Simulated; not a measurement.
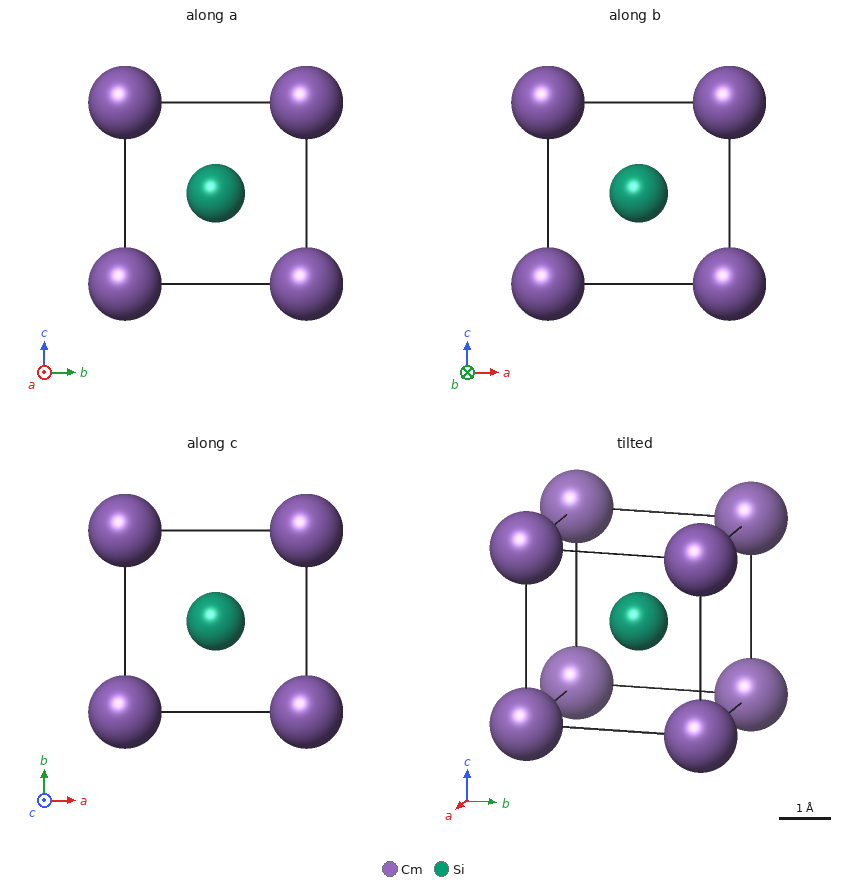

We look at a spheres-only model of the crystal along the a axis, along the b axis, along the c axis and slightly off an axis. Atoms at the boundary of the conventional unit cell (the box) are drawn once for each face, edge or corner they touch.

Lattice parameters: a = 3.597 Å, b = 3.597 Å, c = 3.597 Å, α = 90.00°, β = 90.00°, γ = 90.00°. Put a along x and b in the xy plane.

> Reconstruct the structure as a POSCAR file.

```
Cm Si
1.0
     3.597    0.000    0.000
     0.000    3.597    0.000
     0.000    0.000    3.597
Cm Si
1 1
Direct
  0.0000 0.0000 0.0000
  0.5000 0.5000 0.5000
```

Provenance: a structure type filled with these elements by a generator (whether the compound takes this form wasn't checked). Earlier steps of the study may have refined or changed the cell and positions. The program was used for an electronic-structure calculation on it.

Run time: the PBE+U single point behind this (2 atoms in its input) took 4 s on 2 threads (processor not recorded). The program was a development build.
